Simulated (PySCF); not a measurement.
**C4H5P: NMR shielding calculation**

- system: C4H5P, SMILES C=CP1C=C1
- method: GIAO PBE0/pcSseg-1 NMR shielding, non-relativistic, gas phase (PySCF 2.14.0)

The geometry comes from this level: GFN2-xTB. Figures and captions count atoms from 1; the log counts them from 0 in places.

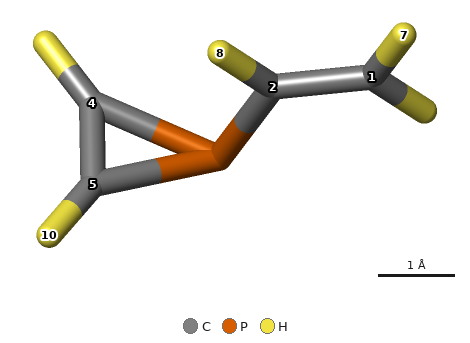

**Figure 1.** The structure as given in the input (stick view, seen at a tilt; atoms are numbered from 1 in the order of the input). Bond lengths as drawn: C–C 1.31 to 1.32 Å, C–H 1.07 to 1.09 Å and C–P 1.83 to 1.84 Å.

Input
```
{"job": {"kind": "nmr", "xc": "PBE0", "basis": "pcSseg-1"}, "charge": 0, "multiplicity": 1}
C     -2.142377     0.072563    -0.047429
C     -0.832941     0.120299    -0.242945
P      0.364486    -0.436113     1.024153
C      1.862350     0.466733     0.442886
C      1.828096    -0.739632    -0.054623
H     -2.556309    -0.300058     0.875673
H     -2.851068     0.399216    -0.792135
H     -0.417981     0.495694    -1.173174
H      2.417567     1.376366     0.498103
H      2.337059    -1.450414    -0.666746
```

The first line tells a small driver script what to run in PySCF; the rest is the geometry in Å.

Hardware: 1 CPU thread, shared host.

Launched with:
```bash
OMP_NUM_THREADS=1 python <driver script> task.json out
```

Log
```
coarse grid: 9072 points
cycle   1  E = -496.2636031320  dE =  6.492e-01  |g| = 3.285e-01  |ddm| = 3.120e+00
cycle   2  E = -496.2651934454  dE = -1.590e-03  |g| = 3.210e-01  |ddm| = 5.918e-01
cycle   3  E = -496.2922294527  dE = -2.704e-02  |g| = 3.534e-02  |ddm| = 3.358e-01
cycle   4  E = -496.2924990497  dE = -2.696e-04  |g| = 2.064e-02  |ddm| = 8.461e-02
cycle   5  E = -496.2926005216  dE = -1.015e-04  |g| = 6.539e-03  |ddm| = 2.291e-02
cycle   6  E = -496.2926114791  dE = -1.096e-05  |g| = 1.799e-03  |ddm| = 8.243e-03
cycle   7  E = -496.2926122599  dE = -7.808e-07  |g| = 1.636e-04  |ddm| = 2.398e-03
final grid: 83624 points
cycle   8  E = -496.3242386611  dE = -1.735e-05  |g| = 6.593e-03  |ddm| = 2.014e-02
cycle   9  E = -496.3242339132  dE =  4.748e-06  |g| = 7.785e-03  |ddm| = 1.523e-02
cycle  10  E = -496.3242502672  dE = -1.635e-05  |g| = 7.670e-04  |ddm| = 9.833e-03
cycle  11  E = -496.3242504331  dE = -1.659e-07  |g| = 1.957e-04  |ddm| = 1.342e-03
cycle  12  E = -496.3242504429  dE = -9.839e-09  |g| = 6.342e-05  |ddm| = 2.674e-04
cycle  13  E = -496.3242504439  dE = -9.915e-10  |g| = 2.089e-05  |ddm| = 9.517e-05
```

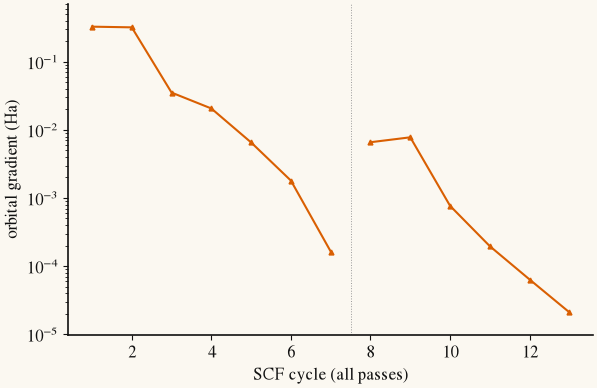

**Figure 2.** Convergence of the self-consistent field: orbital gradient against the SCF cycle. The dotted line marks the change from a coarse to the final integration grid. The first 7 cycles use a coarse grid, the final grid takes over at cycle 8, and the field converges after 13 cycles in all.

```
converged SCF energy = -496.3242504439

GIAO shielding tensors (ppm)
atom      isotropic    diamagn.    paramagn.     s11        s22        s33       span
  0 C       53.510     253.005    -199.495    -72.459     65.015    167.973    240.432
  1 C       21.098     261.544    -240.446    -86.678     34.635    115.337    202.015
  2 P      541.731     963.250    -421.519    244.658    310.423   1070.112    825.454
  3 C       51.078     260.259    -209.181    -96.842     64.265    185.811    282.654
  4 C       50.999     260.284    -209.285    -96.980     64.169    185.807    282.787
  5 H       25.419      30.362      -4.943     21.387     25.549     29.321      7.934
  6 H       25.812      29.449      -3.637     22.403     25.142     29.891      7.488
  7 H       26.002      33.273      -7.271     21.890     26.014     30.102      8.213
  8 H       23.210      32.245      -9.034     19.584     24.586     25.460      5.877
  9 H       23.204      32.243      -9.040     19.573     24.585     25.454      5.881
```

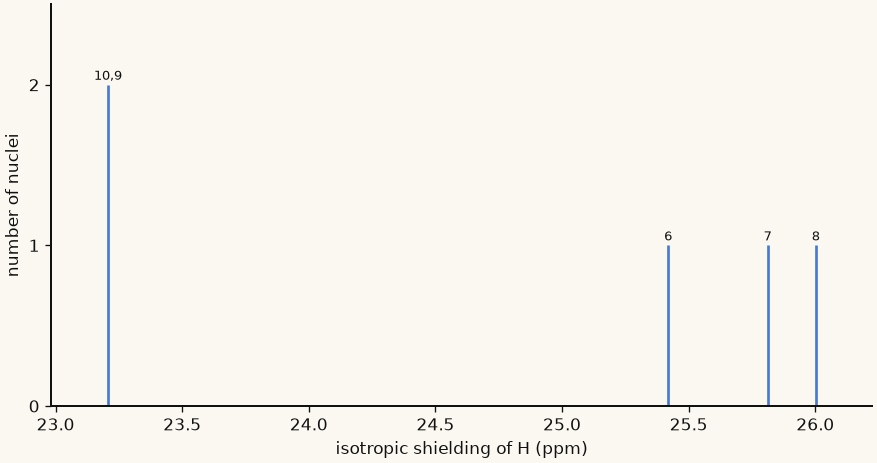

**Figure 3.** Isotropic shieldings of the hydrogen nuclei in this fixed geometry, labelled by atom number; shielding grows to the right, so chemical shift grows to the left. The least shielded is H10 (23.2 ppm), the most shielded H8 (26.0 ppm).

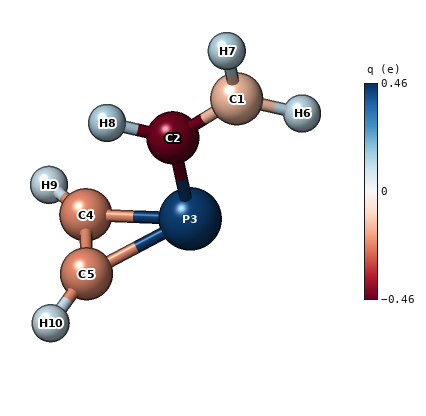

**Figure 4.** Mulliken charges, as the colour of each atom (ball-and-stick view, seen at a tilt; atoms are numbered from 1 in the order of the input; Mulliken charges depend strongly on the basis). By element: C −0.44 to −0.14, P +0.43 and H +0.10 to +0.13 e.

Summary

```json
{"quantity": "outcome", "value": "converged"}
{"quantity": "total energy", "value": "−496.324250 hartree"}
{"quantity": "HOMO", "value": "−6.87 eV"}
{"quantity": "LUMO", "value": "−0.80 eV"}
{"quantity": "dipole moment", "value": "1.36 D"}
{"quantity": "isotropic shielding, C", "value": "21.1 to 53.5 ppm"}
{"quantity": "isotropic shielding, P", "value": "541.7 ppm"}
{"quantity": "isotropic shielding, H", "value": "23.2 to 26.0 ppm"}
{"quantity": "wall time", "value": "7.8 s"}
{"quantity": "peak memory", "value": "0.51 GiB"}
```

Hardware used: one thread of Intel Xeon Platinum 8488C. The machine was shared with other jobs.
